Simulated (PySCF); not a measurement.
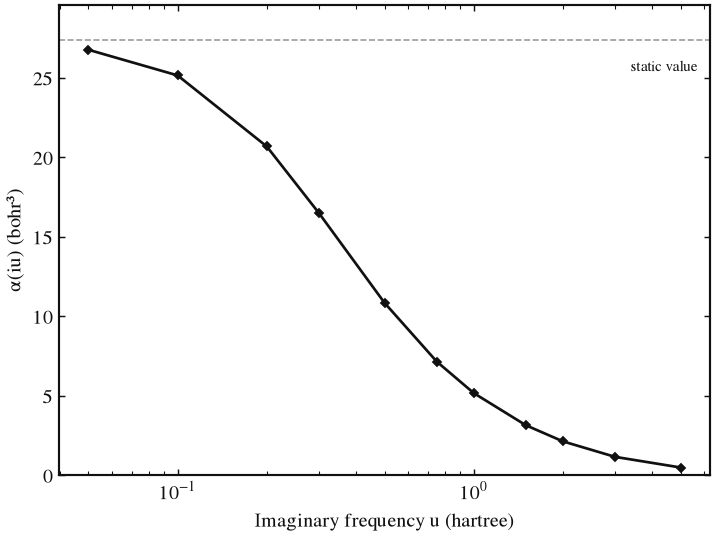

Dipole polarisability at imaginary frequency of Pb⁺ ([Xe] 4f¹⁴ 5d¹⁰ 6s² 6p). Coupled response at the wB97X level; PySCF, aug-cc-pVTZ-PP plus 1 diffuse shell for each l with a 60-electron core potential, unrestricted single determinants, no spin-orbit coupling.

> What follows from the curve?

The static dipole polarisability is 27.4 bohr³; α(iu) falls to half of it near u = 0.39 hartree. The Casimir–Polder integral gives C₆ = 228 hartree bohr⁶ for two such species.
